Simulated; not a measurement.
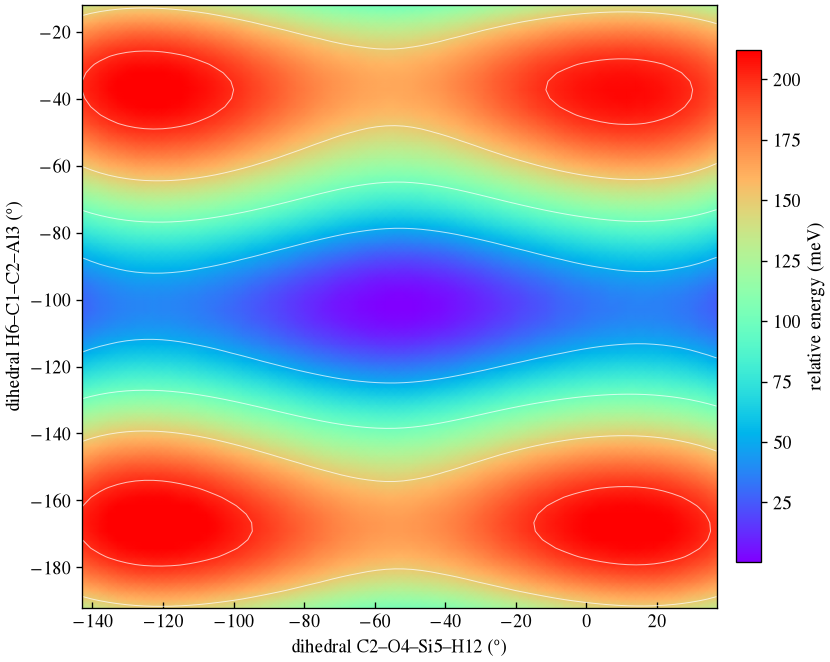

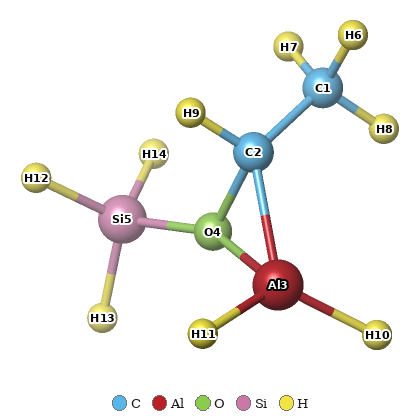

Energy landscape of C₂H₉AlOSi. The first coordinate is: dihedral C2–O4–Si5–H12; the second: dihedral H6–C1–C2–Al3. Nothing is relaxed (all other coordinates rigid). The scan uses a 7 × 7 grid. Points are written as (first, second). Energies: meV, counted from the lowest grid point. Theory: RKS B3LYP-D4/def2-SVP.

The picture shows a smooth colour map with a few white contour lines. Between grid points the surface is interpolated. The second picture is the structure at the lowest point.

### Summarise what can be read from the map.

The lowest grid point is at (−53°, −102°). The energy also falls towards the edge at (37°, −102°) (26 meV above the lowest) and (−143°, −102°) (28 meV above the lowest), where a further well may lie outside the range. The highest grid point, (−113°, −162°), lies 212 meV above the lowest.

The values on the grid:

| dihedral H6–C1–C2–Al3 ↓, dihedral C2–O4–Si5–H12 → | −143 | −113 | −83 | −53 | −23 | 7 | 37 |
| --- | --- | --- | --- | --- | --- | --- | --- |
| −12 | 135 | 141 | 115 | 101 | 122 | 139 | 125 |
| −42 | 197 | 209 | 179 | 160 | 186 | 208 | 189 |
| −72 | 105 | 118 | 94 | 74 | 94 | 118 | 104 |
| −102 | 28 | 36 | 16 | 0 | 16 | 35 | 26 |
| −132 | 110 | 116 | 91 | 76 | 97 | 115 | 101 |
| −162 | 200 | 212 | 183 | 164 | 189 | 211 | 193 |
| −192 | 134 | 147 | 124 | 104 | 123 | 146 | 134 |

Each point was launched as `dft run input.yaml --threads 1 --pin off --max-ram 2560MiB --backend cpu --events-out ev --progress --plain --runs-dir out`. The whole map (49 points run) took 13 min on 1 thread of Intel(R) Xeon(R) Processor @ 2.70GHz, with other jobs on the host.
